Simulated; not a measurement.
Geometry relaxation of WCl$_{4}$O

System: WCl$_{4}$O, SMILES O=[W](Cl)(Cl)(Cl)Cl.
Method: PBE0/def2-SVP, RKS, core potentials def2-SVP.

The geometry comes from this level: PBE0-D4/def2-TZVP. Figures and captions count atoms from 1; the log counts them from 0 in places.

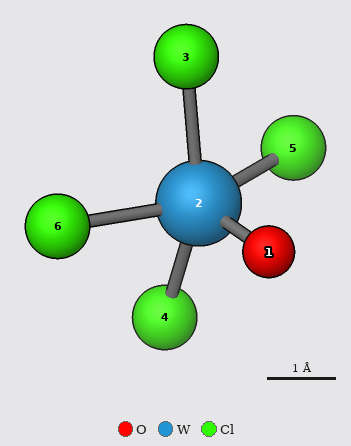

Figure 1. The structure as given in the input (ball-and-stick view, seen at a tilt; atoms are numbered from 1 in the order of the input). Sticks mark near contacts. Bond lengths as drawn: Cl–W 2.29 Å and O–W 1.67 Å.

**Input**
```yaml
basis:
  gaussian: {orbitals: def2-SVP}
crystal:
  periodic: [false, false, false]
  atoms:
    - {symbol: O, position_ang: [-0.010050, -1.747150, 0.186510]}
    - {symbol: W, position_ang: [-0.000510, -0.089070, 0.009510]}
    - {symbol: Cl, position_ang: [1.915280, 0.567920, 1.072290]}
    - {symbol: Cl, position_ang: [-1.910010, 0.350500, -1.170330]}
    - {symbol: Cl, position_ang: [1.129180, 0.249450, -1.950250]}
    - {symbol: Cl, position_ang: [-1.123900, 0.668360, 1.852270]}
hamiltonian: {xc: pbe0}
relax: {}
```

Run on 8 threads of Arm Neoverse V2, 24 GiB of memory available, shared host.

Run as:
```bash
dft run input.yaml --threads 8 --pin off --max-ram 17400MiB --events-out events.jsonl --progress --plain --runs-dir runs
```

**What the program printed**
```
The last accepted step is kept in runs//last_step.txt (removed where the run ends without a failure and the disk answers)
Functional definition: PBE0
  name "PBE0"
  parameter a = 0.25
  parameter kappa = 0.804
  parameter beta = 0.06672455060314922
  exchange = (1 - a)*pbe_x(kappa = kappa, mu = beta*pi^2/3) + a*exact_x
  correlation = pbe_c(beta = beta)
1178 factors; integrals over basis functions are off by at most 1.9e-4 eV
mean field evaluation 1: about -53923.6381 eV, gradient 7.0e1 eV
mean field evaluation 2: about -53771.1911 eV, gradient 2.6e2 eV
mean field evaluation 4: about -53932.5127 eV, gradient 1.9e1 eV
mean field evaluation 8: about -53933.4851 eV, gradient 7.8e-1 eV
mean field evaluation 16: about -53933.4867 eV, gradient 4.8e-5 eV
mean field -53933.48668544 eV, -1982.0190782596 hartree, gradient 4.6e-5 eV, S^2 0.000000; 0 other end points of the search recorded, 0 dependent functions left out
the calculation of the forces begins
reference -53933.48673383 eV, -1982.0190800381 hartree; 45, 45 occupied and 73, 73 virtual orbitals, 1178 factors
relax step   1: F+E_penalty+E_count = -53933.48668544 eV  Δ(F+E_penalty+E_count) = +0.000e0 eV  max|allowed force component| = 2.274e-1 eV/Å  Δτ_max = 0.0000 Å  (30 SCF iters, accepted)
these checks for a lower state are left out or cut short: starts, cluster_reference, orbital_swaps, neighbouring_geometries, increment
1178 factors; integrals over basis functions are off by at most 1.9e-4 eV
mean field -53933.49167328 eV, -1982.0192615593 hartree, gradient 1.5e-5 eV, S^2 0.000000; 0 other end points of the search recorded, 0 dependent functions left out
the calculation of the forces begins
reference -53933.49172157 eV, -1982.0192633339 hartree; 45, 45 occupied and 73, 73 virtual orbitals, 1178 factors
relax step   2: F+E_penalty+E_count = -53933.49167328 eV  Δ(F+E_penalty+E_count) = -4.988e-3 eV  max|allowed force component| = 1.089e-1 eV/Å  Δτ_max = 0.0191 Å  (34 SCF iters, accepted)
these checks for a lower state are left out or cut short: starts, cluster_reference, orbital_swaps, neighbouring_geometries, increment
1178 factors; integrals over basis functions are off by at most 1.9e-4 eV
mean field evaluation 32: about -53933.4933 eV, gradient 1.4e-5 eV
mean field -53933.49329082 eV, -1982.0193210029 hartree, gradient 1.4e-5 eV, S^2 0.000000; 0 other end points of the search recorded, 0 dependent functions left out
the calculation of the forces begins
reference -53933.49333914 eV, -1982.0193227787 hartree; 45, 45 occupied and 73, 73 virtual orbitals, 1178 factors
relax step   3: F+E_penalty+E_count = -53933.49329082 eV  Δ(F+E_penalty+E_count) = -1.618e-3 eV  max|allowed force component| = 9.027e-3 eV/Å  Δτ_max = 0.0064 Å  (35 SCF iters, accepted)
```

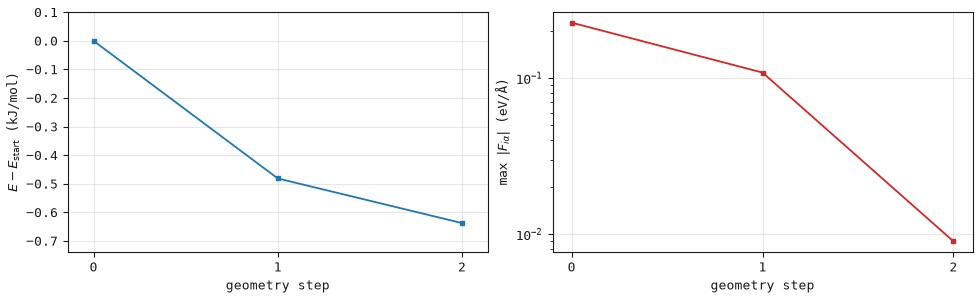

Figure 2. Progress of the relaxation, step by step (the first geometry is step 0 here and step 1 in the log). The largest moves after the best rigid fit, 0.013 Å, are those of Cl3, Cl4, Cl5 and Cl6. Largest moves by element: Cl 0.013 Å, O 0.001 Å. W stays in place. Distances before and after: W2–Cl3 2.287 → 2.300 Å. Over 2 geometry steps the energy falls by 0.64 kJ/mol. Largest force component: 0.23 eV/Å at the start, 0.009 eV/Å at the end. (Atoms are counted from 1 in the order of the input.)

```
1178 factors; integrals over basis functions are off by at most 1.9e-4 eV
mean field -53933.49329082 eV, -1982.0193210029 hartree, gradient 1.4e-5 eV, S^2 0.000000; 1 other end points of the search recorded, 0 dependent functions left out
the calculation of the forces begins
reference -53933.49333914 eV, -1982.0193227787 hartree; 45, 45 occupied and 73, 73 virtual orbitals, 1178 factors
Total energy: -53933.49333914 eV, -1982.0193227787 hartree
Atom 0 at    -0.010101    -1.747743     0.186464 Å, force     0.000202    -0.008544     0.001536 eV/Å
Atom 1 at    -0.000501    -0.089126     0.009547 Å, force    -0.000263     0.009027    -0.001745 eV/Å
Atom 2 at     1.926272     0.568692     1.078734 Å, force     0.000883    -0.000276     0.000538 eV/Å
Atom 3 at    -1.920984     0.349934    -1.176758 Å, force    -0.000763    -0.000004    -0.000440 eV/Å
Atom 4 at     1.135642     0.248441    -1.961138 Å, force     0.000453    -0.000049    -0.000749 eV/Å
Atom 5 at    -1.130337     0.669813     1.863152 Å, force    -0.000512    -0.000153     0.000860 eV/Å
Dipole moment:     0.000712     0.121014    -0.012880 e Å
```

**Trajectory as extended XYZ (Å, eV, eV/Å), 3 frames, from step=1 to step=3**
```
6
Properties=species:S:1:pos:R:3:forces:R:3 step=1 energy=-53933.48669
O    -0.0100   -1.7471    0.1865   -0.0006  -0.1116   0.0120
W    -0.0005   -0.0891    0.0095   -0.0008  -0.1140   0.0121
Cl    1.9153    0.5679    1.0723    0.2232   0.0691   0.1246
Cl   -1.9100    0.3505   -1.1703   -0.2224   0.0437  -0.1366
Cl    1.1292    0.2495   -1.9503    0.1315   0.0320  -0.2274
Cl   -1.1239    0.6684    1.8523   -0.1309   0.0808   0.2154
6
Properties=species:S:1:pos:R:3:forces:R:3 step=2 energy=-53933.49167
O    -0.0100   -1.7488    0.1867    0.0005   0.0930  -0.0100
W    -0.0005   -0.0891    0.0095    0.0001   0.0154  -0.0015
Cl    1.9317    0.5692    1.0819   -0.1068  -0.0331  -0.0596
Cl   -1.9264    0.3500   -1.1800    0.1064  -0.0211   0.0654
Cl    1.1388    0.2481   -1.9666   -0.0629  -0.0154   0.1089
Cl   -1.1336    0.6706    1.8685    0.0627  -0.0387  -0.1031
6
Properties=species:S:1:pos:R:3:forces:R:3 step=3 energy=-53933.49329
O    -0.0101   -1.7477    0.1865    0.0002  -0.0085   0.0015
W    -0.0005   -0.0891    0.0095   -0.0003   0.0090  -0.0017
Cl    1.9263    0.5687    1.0787    0.0009  -0.0003   0.0005
Cl   -1.9210    0.3499   -1.1768   -0.0008   0.0000  -0.0004
Cl    1.1356    0.2484   -1.9611    0.0005   0.0000  -0.0007
Cl   -1.1303    0.6698    1.8632   -0.0005  -0.0002   0.0009
```

**Summary**

- outcome: converged
- total energy: −1982.019323 hartree
- basis functions: 118
- largest force: 0.009 eV/Å
- SCF solution under orbital rotations: stable
- dipole moment: 0.58 D
- wall time: 4.8 s (CPU time 33 s)
- peak memory: 0.34 GiB
